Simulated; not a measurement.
**C2H4BrCl (SMILES CC(Cl)Br): MP2/cc-pVDZ**

What is the electronic atomisation energy of C2H4BrCl at MP2/cc-pVDZ? 

The results are computed with an electronic-structure code.

76 further runs of the same task are left out: 1 that didn't finish, 75 set aside as unsound or not needed.

## 1. Starting point

C2H4BrCl: 8 atoms, total charge 0, spin state singlet. As SMILES, `CC(Cl)Br`. Geometry: relaxed at PBE0-D4/def2-TZVP.

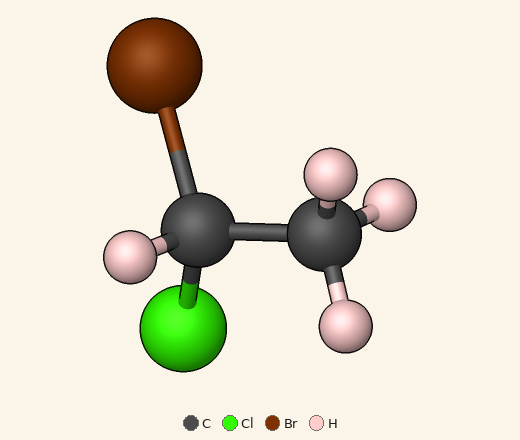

Viewed from a chosen angle; carbon dark grey, chlorine green, bromine brown, hydrogen pink.

## 2. The energy at MP2/cc-pVDZ

Contents of input.yaml:

```yaml
crystal:
  periodic: [false, false, false]
  atoms:
    - {symbol: C, position_ang: [0.165300, 0.812500, 0.022800]}
    - {symbol: C, position_ang: [-0.091600, -0.665200, 0.116100]}
    - {symbol: Cl, position_ang: [1.308100, -1.595600, -0.439400]}
    - {symbol: Br, position_ang: [-1.682700, -1.150500, -0.897800]}
    - {symbol: H, position_ang: [0.352400, 1.105700, -1.010200]}
    - {symbol: H, position_ang: [-0.699500, 1.363100, 0.396600]}
    - {symbol: H, position_ang: [1.039500, 1.067300, 0.626000]}
    - {symbol: H, position_ang: [-0.299600, -0.994300, 1.130100]}
basis:
  gaussian:
    orbitals: cc-pVDZ
correlation:
  method: mp2
  frozen_orbitals: {Br: 9, C: 1, Cl: 5, H: 0}
accuracy: high
```

Run with:

```sh
$ dft run input.yaml --threads 1 --pin off --max-ram 3480MiB --events-out events.jsonl --progress --plain --runs-dir runs
```

What it wrote:

```text
Warning: RAYON_NUM_THREADS=1 ignored (pool sized by the plan → 1); use --threads N
Functional definition: HF
  name "HF"
  exchange = exact_x
  correlation = 0
2157 factors; integrals over basis functions are off by at most 4.7e-9 eV
mean field evaluation 1: about -84624.3107 eV, gradient 2.4e1 eV
mean field evaluation 2: about -84624.4245 eV, gradient 2.4e1 eV
mean field evaluation 4: about -84626.1526 eV, gradient 3.1e0 eV
mean field evaluation 8: about -84626.1921 eV, gradient 1.9e-4 eV
mean field -84626.19212760 eV, -3109.9551989960 hartree, gradient 3.1e-8 eV, S^2 0.000000; 0 other end points of the search recorded, 0 dependent functions left out
16 core orbitals not correlated: weight in the atoms' cores, before any rotation towards them, 1.000 or more for the frozen orbitals, at most 0.000 for the correlated occupied ones
reference -84626.19212760 eV, -3109.9551989960 hartree; 18, 18 occupied and 59, 59 virtual orbitals, 2157 factors
second order -15.09952753 eV of doubles, -0.00000000 eV of singles
Total energy: -84641.29165513 eV, -3110.5100963978 hartree
```

Run time: 5.7 s. Hardware: 1 thread of Arm Neoverse V1, shared host; peak memory 0.32 GiB.

## 3. The Br atom at the same level

Contents of run.yaml:

```yaml
crystal:
  periodic: [false, false, false]
  atoms:
    - symbol: Br
      position_ang: [0.000000, 0.000000, 0.000000]
basis:
  gaussian: {orbitals: cc-pVDZ}
correlation: {method: mp2, frozen_orbitals: {Br: 9}}
accuracy: high
magnetization: {spin_polarized: true, initial_magnetization: 1}
```

Run the same way, it converges to -2572.47308 Eh (log not shown).

## 4. The C atom

Contents of molecule.yaml:

```yaml
basis:
  gaussian: {orbitals: cc-pVDZ}
crystal:
  periodic: [false, false, false]
  atoms:
    - {symbol: C, position_ang: [0.000000, 0.000000, 0.000000]}
magnetization: {spin_polarized: true, initial_magnetization: 2}
correlation: {method: mp2, frozen_orbitals: {C: 1}}
accuracy: high
```

Run the same way, it converges to -37.73831 Eh (log not shown).

## 5. The Cl atom

Contents of run.yaml:

```yaml
crystal:
  periodic: [false, false, false]
  atoms:
    - {symbol: Cl, position_ang: [0.000000, 0.000000, 0.000000]}
basis:
  gaussian:
    orbitals: cc-pVDZ
magnetization:
  spin_polarized: true
  initial_magnetization: 1
correlation:
  method: mp2
  frozen_orbitals: {Cl: 5}
accuracy: high
```

Run the same way, it converges to -459.58094 Eh (log not shown).

## 6. The H atom: a single-point energy at UHF/cc-pVDZ

Contents of run.yaml:

```yaml
crystal:
  periodic: [false, false, false]
  atoms:
    - symbol: H
      position_ang: [0.000000, 0.000000, 0.000000]
basis:
  gaussian:
    orbitals: cc-pVDZ
magnetization:
  spin_polarized: true
  initial_magnetization: 1
hamiltonian:
  xc: hf
accuracy: high
```

Run the same way, it converges to -0.49928 Eh (log not shown).

## 7. What came out

At MP2/cc-pVDZ, 16 core orbitals frozen:

| quantity | value |
| --- | --- |
| molecule: total energy | -3110.51010 Eh |
| molecule: correlation energy (16 core orbitals frozen) | -554.9 mEh |
| Br atom: total energy | -2572.47308 Eh |
| Br atom: correlation energy (9 core orbitals frozen) | -104.7 mEh |
| Br atom: ⟨S²⟩ of the reference determinant | 0.756 |
| C atom: total energy | -37.73831 Eh |
| C atom: correlation energy (1 core orbital frozen) | -51.8 mEh |
| C atom: ⟨S²⟩ of the reference determinant | 2.006 |
| Cl atom: total energy | -459.58094 Eh |
| Cl atom: correlation energy (5 core orbitals frozen) | -109.8 mEh |
| Cl atom: ⟨S²⟩ of the reference determinant | 0.756 |
| H atom: total energy | -0.49928 Eh |
| H atom: ⟨S²⟩ | 0.750 |
| electronic atomisation energy | 26.731 eV |

In words: Taking the molecule apart into free atoms costs 26.73 eV (2579 kJ/mol), before zero-point energy and without spin-orbit coupling.
